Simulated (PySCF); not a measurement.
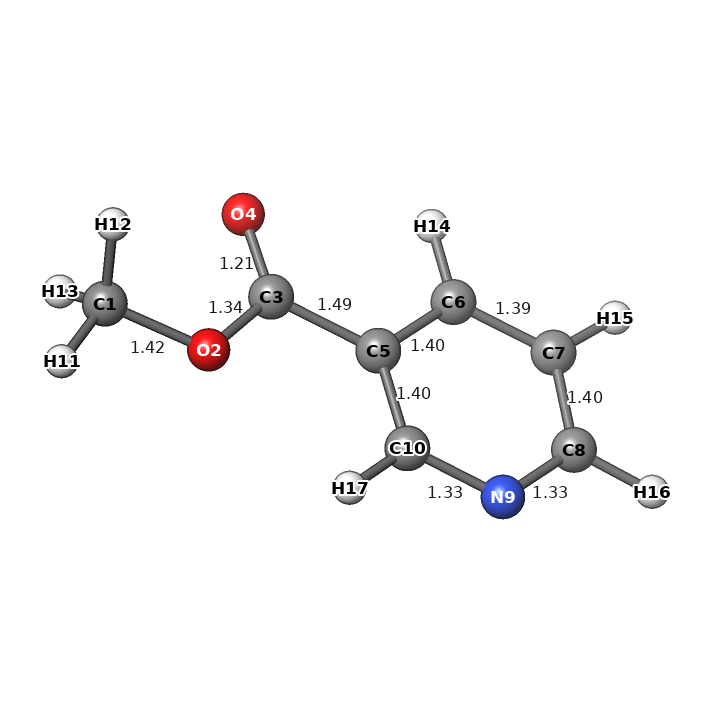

Bond lengths are marked in Å; every bond is drawn as one stick. The geometry was computed by an optimisation with PBE0-D3(BJ)/def2-SVP. No frequency run is at hand to confirm it as a minimum.

> Which of the marked bonds are single, double, triple or aromatic?

C1–O2 single; O2–C3 single; C3–O4 double; C3–C5 single; C5–C6 aromatic; C5–C10 aromatic; C6–C7 aromatic; C7–C8 aromatic; C8–N9 aromatic; N9–C10 aromatic.

> Give the structure as SMILES.

COC(=O)c1cccnc1

Timing: the PBE0-D3(BJ)/def2-SVP geometry optimisation behind this (17 atoms in its input) took 2.5 min on one thread (processor not recorded).
